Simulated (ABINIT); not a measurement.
Run report: SiO, single-point calculation

System: SiO (2 atoms in the cell).
Method: Kohn-Sham DFT of a periodic cell, LDA, JTH PAW LDA v2.0, no spin polarisation (ABINIT 10.8.3).

The structure was built on a prototype by a generator; it need not be a known phase.

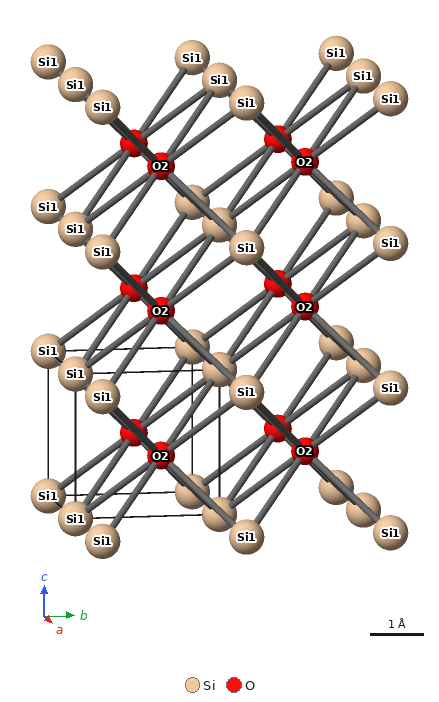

The input geometry (ball-and-stick view of the cell of the calculation, repeated 2 × 2 × 3, seen slightly off an axis; atoms are numbered from 1 in the order of the input). An atom can appear more than once, as a periodic image. Near neighbours in the periodic cell (some may lie outside the picture): Si has 8 O at 2.43 Å; O has 8 Si at 2.43 Å.

**Input**
```
# Pseudopotentials
pp_dirpath "./"
pseudos "Si.LDA_PW-JTH.xml, O.LDA_PW-JTH.xml"

# Structure
acell 3*1.0 Angstrom
rprim
     2.8069700000     0.0000000000     0.0000000000
     0.0000000000     2.8069700000     0.0000000000
     0.0000000000     0.0000000000     2.8069700000
ntypat 2
znucl 14 8
natom 2
typat 1 2
xred
     0.0000000000     0.0000000000     0.0000000000
     0.5000000000     0.5000000000     0.5000000000

# Plane-wave basis
ecut 23.0
pawecutdg 45.0

# k points
kptopt 1
ngkpt 7 7 7
nshiftk 1
shiftk 0.0 0.0 0.0

# Exchange and correlation
ixc 7

# Bands and occupations
nband 9
occopt 3
tsmear 0.00183747

# SCF cycle
nstep 100
tolvrs 1.0e-9

# Output
iomode 3
prtwf 0
prtden 0
prteig 0
prtebands 0
```

Run on 1 thread of Intel Xeon (Sapphire Rapids), 192 GiB of memory available, shared host.

Launched with:
```bash
abinit run.abi > log 2>&1
```

**The program's output**
```
.Version 10.8.3 of ABINIT
 Symmetries : space group Pm -3 m (#221); Bravais cP (primitive cubic)
================================================================================
 Values of the parameters that define the memory need of the present run
     intxc =       0    ionmov =       0      iscf =      17    lmnmax =       8
     lnmax =       4     mgfft =      24  mpssoang =       2    mqgrid =    3001
     natom =       2  nloc_mem =       2    nspden =       1   nspinor =       1
    nsppol =       1      nsym =      48    n1xccc =       1    ntypat =       2
    occopt =       3   xclevel =       1
       mpw =         808          nfft =       13824          nkpt =          20
 PAW method is used; the additional fine FFT grid is defined by:
   mgfftf=        36    nfftf =     46656
================================================================================
================================================================================

--------------------------------------------------------------------------------
------------- Echo of variables that govern the present computation ------------
--------------------------------------------------------------------------------
 -outvars: echo values of preprocessed input variables --------
            acell      1.8897261259E+00  1.8897261259E+00  1.8897261259E+00 Bohr
              amu      2.80855000E+01  1.59994000E+01
             ecut      2.30000000E+01 Hartree
              ixc           7
         kptrlatt        7    0    0      0    7    0      0    0    7
          kptrlen      3.71308318E+01
            natom           2
            nband           9
            ngfft          24      24      24
          ngfftdg          36      36      36
             nkpt          20
            nstep         100
             nsym          48
           ntypat           2
           occopt           3
        pawecutdg      4.50000000E+01 Hartree
           prtden           0
        prtebands           0
           prteig           0
            prtwf           0
            rprim      2.8069700000E+00  0.0000000000E+00  0.0000000000E+00
                       0.0000000000E+00  2.8069700000E+00  0.0000000000E+00
                       0.0000000000E+00  0.0000000000E+00  2.8069700000E+00
          spgroup         221
           tolvrs      1.00000000E-09
           tsmear      1.83747000E-03 Hartree
            typat      1  2
           useylm           1
           xangst      0.0000000000E+00  0.0000000000E+00  0.0000000000E+00
                       1.4034850000E+00  1.4034850000E+00  1.4034850000E+00
            xcart      0.0000000000E+00  0.0000000000E+00  0.0000000000E+00
                       2.6522022718E+00  2.6522022718E+00  2.6522022718E+00
             xred      0.0000000000E+00  0.0000000000E+00  0.0000000000E+00
                       5.0000000000E-01  5.0000000000E-01  5.0000000000E-01
            znucl       14.00000    8.00000

================================================================================

 chkinp: Checking input parameters for consistency.

================================================================================
== DATASET  1 ==================================================================

--- !DatasetInfo
iteration_state: {dtset: 1, }
dimensions: {natom: 2, nkpt: 20, mband: 9, nsppol: 1, nspinor: 1, nspden: 1, mpw: 808, }
cutoff_energies: {ecut:  23.0, pawecutdg:  45.0, }
electrons: {nelect:   1.00000000E+01, charge:   0.00000000E+00, occopt:   3.00000000E+00, tsmear:   1.83747000E-03, }
meta: {optdriver: 0, ionmov: 0, optcell: 0, iscf: 17, paral_kgb: 0, }
...

 Exchange-correlation functional for the present dataset will be:
  LDA: Perdew-Wang 92 LSD fit to Ceperley-Alder data - ixc=7
  J.P.Perdew and Y.Wang, PRB 45, 13244 (1992)

 Real(R)+Recip(G) space primitive vectors, cartesian coordinates (Bohr,Bohr^-1):
 R(1)=  5.3044045  0.0000000  0.0000000  G(1)=  0.1885226  0.0000000  0.0000000
 R(2)=  0.0000000  5.3044045  0.0000000  G(2)=  0.0000000  0.1885226  0.0000000
 R(3)=  0.0000000  0.0000000  5.3044045  G(3)=  0.0000000  0.0000000  0.1885226
 Unit cell volume ucvol=  1.4924848E+02 bohr^3
 Angles (23,13,12)=  9.00000000E+01  9.00000000E+01  9.00000000E+01 degrees

 Coarse grid specifications (used for wave-functions):

 getcut: wavevector=  0.0000  0.0000  0.0000  ngfft=  24  24  24
         ecut(hartree)=     23.000   => boxcut(ratio)=   2.09578

 Fine grid specifications (used for densities):

 getcut: wavevector=  0.0000  0.0000  0.0000  ngfft=  36  36  36
         ecut(hartree)=     45.000   => boxcut(ratio)=   2.24747

 getcut : COMMENT -
  Note that boxcut > 2.2 ; recall that boxcut=Gcut(box)/Gcut(sphere) = 2
  is sufficient for exact treatment of convolution.
  Such a large boxcut is a waste : you could raise ecut
  e.g. ecut=   56.825267 Hartrees makes boxcut=2

--- Pseudopotential description ------------------------------------------------
- pspini: atom type   1  psp file is ./Si.LDA_PW-JTH.xml
 Pseudopotential format is: paw10
 basis_size (lnmax)=  4 (lmn_size=  8), orbitals=   0   0   1   1
 Spheres core radius: rc_sph= 1.90944987
 Shapefunction is BESSEL type: shapef(r,l)=aa(1,l)*jl(q(1,l)*r)+aa(2,l)*jl(q(2,l)*r)
 Radius for shape functions =  1.60149249
 Compensation charge density is not taken into account in XC energy/potential

- pspini: atom type   2  psp file is ./O.LDA_PW-JTH.xml
 Pseudopotential format is: paw10
 basis_size (lnmax)=  4 (lmn_size=  8), orbitals=   0   0   1   1
 Spheres core radius: rc_sph= 1.41465230
 Shapefunction is SIN type: shapef(r)=[sin(pi*r/rshp)/(pi*r/rshp)]**2
 Radius for shape functions =  1.20231231
 Compensation charge density is not taken into account in XC energy/potential

   8.46479479E+01                                ecore*ucvol(ha*bohr**3)
--------------------------------------------------------------------------------

================================================================================

--- !BeginCycle
iteration_state: {dtset: 1, }
solver: {iscf: 17, nstep: 100, nline: 4, wfoptalg: 10, }
tolerances: {tolvrs: 1.00E-09, }
...

     iter   Etot(hartree)      deltaE(h)  residm     nres2
 ETOT  1  -20.083277728040    -2.008E+01 7.385E-01 1.913E+01
 ETOT  2  -20.135772522609    -5.249E-02 2.109E-02 3.305E+01
 ETOT  3  -20.097275674133     3.850E-02 2.778E-03 8.475E-01
 ETOT  4  -20.097559773504    -2.841E-04 1.778E-03 1.771E-01
 ETOT  5  -20.097376095107     1.837E-04 2.538E-04 2.045E-02
 ETOT  6  -20.097365411034     1.068E-05 5.257E-04 4.959E-05
 ETOT  7  -20.097366529404    -1.118E-06 5.910E-05 4.112E-05
 ETOT  8  -20.097366587356    -5.795E-08 1.012E-04 8.316E-07
 ETOT  9  -20.097366603815    -1.646E-08 1.427E-05 5.062E-07
 ETOT 10  -20.097366605529    -1.714E-09 1.786E-05 3.771E-08
 ETOT 11  -20.097366606009    -4.803E-10 8.795E-06 8.841E-09
 ETOT 12  -20.097366606087    -7.788E-11 7.536E-06 1.531E-09
 ETOT 13  -20.097366606102    -1.473E-11 7.401E-06 4.277E-10

 At SCF step   13       nres2   =  4.28E-10 < tolvrs=  1.00E-09 =>converged.

 Cartesian components of stress tensor (hartree/bohr^3)
  sigma(1 1)=  3.03415061E-04  sigma(3 2)=  0.00000000E+00
  sigma(2 2)=  3.03415061E-04  sigma(3 1)=  0.00000000E+00
  sigma(3 3)=  3.03415061E-04  sigma(2 1)=  0.00000000E+00

--- !ResultsGS
iteration_state: {dtset: 1, }
comment   : Summary of ground state results
lattice_vectors:
- [  5.3044045,   0.0000000,   0.0000000, ]
- [  0.0000000,   5.3044045,   0.0000000, ]
- [  0.0000000,   0.0000000,   5.3044045, ]
lattice_lengths: [   5.30440,    5.30440,    5.30440, ]
lattice_angles: [ 90.000,  90.000,  90.000, ] # degrees, (23, 13, 12)
lattice_volume:   1.4924848E+02
convergence: {deltae: -1.473E-11, res2:  4.277E-10, residm:  7.401E-06, diffor: null, }
etotal    :  -2.00973666E+01
entropy   :   0.00000000E+00
fermie    :   2.77232022E-01
cartesian_stress_tensor: # hartree/bohr^3
- [  3.03415061E-04,   0.00000000E+00,   0.00000000E+00, ]
- [  0.00000000E+00,   3.03415061E-04,   0.00000000E+00, ]
- [  0.00000000E+00,   0.00000000E+00,   3.03415061E-04, ]
pressure_GPa:  -8.9268E+00
xred      :
- [  0.0000E+00,   0.0000E+00,   0.0000E+00, Si]
- [  5.0000E-01,   5.0000E-01,   5.0000E-01,  O]
cartesian_forces: # hartree/bohr
- [ -0.00000000E+00,  -0.00000000E+00,  -0.00000000E+00, ]
- [ -0.00000000E+00,  -0.00000000E+00,  -0.00000000E+00, ]
force_length_stats: {min:   0.00000000E+00, max:   0.00000000E+00, mean:   0.00000000E+00, }
...

 Integrated electronic density in atomic spheres:
 ------------------------------------------------
 Atom  Sphere_radius  Integrated_density
    1        1.90945          1.35741498
    2        1.41465          4.43566593

================================================================================

 ----iterations are completed or convergence reached----

 Mean square residual over all n,k,spin=   47.171E-09; max=  74.010E-07
 reduced coordinates (array xred) for    2 atoms
       0.000000000000      0.000000000000      0.000000000000
       0.500000000000      0.500000000000      0.500000000000
 rms dE/dt=  0.0000E+00; max dE/dt=  0.0000E+00; dE/dt below (all hartree)
    1       0.000000000000      0.000000000000      0.000000000000
    2       0.000000000000      0.000000000000      0.000000000000

 cartesian coordinates (angstrom) at end:
    1      0.00000000000000     0.00000000000000     0.00000000000000
    2      1.40348500000000     1.40348500000000     1.40348500000000

 cartesian forces (hartree/bohr) at end:
    1     -0.00000000000000    -0.00000000000000    -0.00000000000000
    2     -0.00000000000000    -0.00000000000000    -0.00000000000000
 frms,max,avg= 0.0000000E+00 0.0000000E+00   0.000E+00  0.000E+00  0.000E+00 h/b

 cartesian forces (eV/Angstrom) at end:
    1     -0.00000000000000    -0.00000000000000    -0.00000000000000
    2     -0.00000000000000    -0.00000000000000    -0.00000000000000
 frms,max,avg= 0.0000000E+00 0.0000000E+00   0.000E+00  0.000E+00  0.000E+00 e/A
 length scales=  1.889726125908  1.889726125908  1.889726125908 bohr
              =  1.000000000000  1.000000000000  1.000000000000 angstroms
 Fermi (or HOMO) energy (hartree) =   0.27723   Average Vxc (hartree)=  -0.43130
 Eigenvalues (hartree) for nkpt=  20  k points:
 kpt#   1, nband=  9, wtk=  0.00292, kpt=  0.0000  0.0000  0.0000 (reduced coord)
  -0.43957    0.03270    0.16093    0.16093    0.16093    0.50544    0.50544    0.57803
   0.57803
      occupation numbers for kpt#   1
   2.00000    2.00000    2.00000    2.00000    2.00000    0.00000    0.00000    0.00000
   0.00000
 prteigrs : prtvol=0 or 1, do not print more k-points.

--- !EnergyTerms
iteration_state     : {dtset: 1, }
comment             : Components of total free energy in Hartree
kinetic             :  8.82801101534104E+00
hartree             :  4.51859122628614E+00
xc                  : -5.25862979784573E+00
Ewald energy        : -1.75356530562337E+01
psp_core            :  5.67161208083762E-01
local_psp           : -1.42487073391571E+01
PAW spherical_terms :  3.03220937730228E+00
internal            : -2.00970173662233E+01
'-kT*entropy'       : -3.45375799222116E-04
total_energy        : -2.00973627420225E+01
total_energy_eV     : -5.46877100098761E+02
...

--- !EnergyTermsDC
iteration_state     : {dtset: 1, }
comment             : '"Double-counting" decomposition of free energy'
band_energy         :  1.29975035267619E-01
Ewald energy        : -1.75356530562337E+01
psp_core            :  5.67161208083762E-01
xc_dc               : -4.28866636597044E+00
PAW spherical_terms :  1.03016194855017E+00
internal            : -2.00970212303026E+01
'-kT*entropy'       : -3.45375799222116E-04
total_energy_dc     : -2.00973666061018E+01
total_energy_dc_eV  : -5.46877205245716E+02
...

--- !EnergyTermsWithPAWCore
iteration_state     : {dtset: 1, }
comment             : 'Components of total free energy, including PAW core contributions'
Total energy        : -3.63785734401497E+02
Total energy DC     : -3.63785738265576E+02
Total energy (eV)   : -9.89911412957700E+03
Total energy DC (eV): -9.89911423472395E+03
...

 Cartesian components of stress tensor (hartree/bohr^3)
  sigma(1 1)=  3.03415061E-04  sigma(3 2)=  0.00000000E+00
  sigma(2 2)=  3.03415061E-04  sigma(3 1)=  0.00000000E+00
  sigma(3 3)=  3.03415061E-04  sigma(2 1)=  0.00000000E+00

-Cartesian components of stress tensor (GPa)         [Pressure= -8.9268E+00 GPa]
- sigma(1 1)=  8.92677930E+00  sigma(3 2)=  0.00000000E+00
- sigma(2 2)=  8.92677930E+00  sigma(3 1)=  0.00000000E+00
- sigma(3 3)=  8.92677930E+00  sigma(2 1)=  0.00000000E+00

== END DATASET(S) ==============================================================
================================================================================

 -outvars: echo values of variables after computation  --------
            acell      1.8897261259E+00  1.8897261259E+00  1.8897261259E+00 Bohr
           etotal     -2.0097366606E+01
            fcart     -0.0000000000E+00 -0.0000000000E+00 -0.0000000000E+00
                      -0.0000000000E+00 -0.0000000000E+00 -0.0000000000E+00
            rprim      2.8069700000E+00  0.0000000000E+00  0.0000000000E+00
                       0.0000000000E+00  2.8069700000E+00  0.0000000000E+00
                       0.0000000000E+00  0.0000000000E+00  2.8069700000E+00
           strten      3.0341506133E-04  3.0341506133E-04  3.0341506133E-04
                       0.0000000000E+00  0.0000000000E+00  0.0000000000E+00
           xangst      0.0000000000E+00  0.0000000000E+00  0.0000000000E+00
                       1.4034850000E+00  1.4034850000E+00  1.4034850000E+00
             xred      0.0000000000E+00  0.0000000000E+00  0.0000000000E+00
                       5.0000000000E-01  5.0000000000E-01  5.0000000000E-01
 Calculation completed.
```

**Summary**

| quantity | value |
| --- | --- |
| outcome | converged |
| space group (tolerance 0.01 Å) | Pm-3m (221) |
| electrons treated | 10 |
| free energy | −546.8772 eV |
| Fermi energy | 7.544 eV |
| gap on the k-point mesh | none (metallic) |
| pressure | −8.93 GPa |
| largest force (length of the vector) | under 0.001 eV/Å |
| wall time | 3.9 s |
| peak memory | 0.07 GiB |

**Notes**

The cell is under a tension of 8.9 GPa at this level, so it is not at its equilibrium volume.
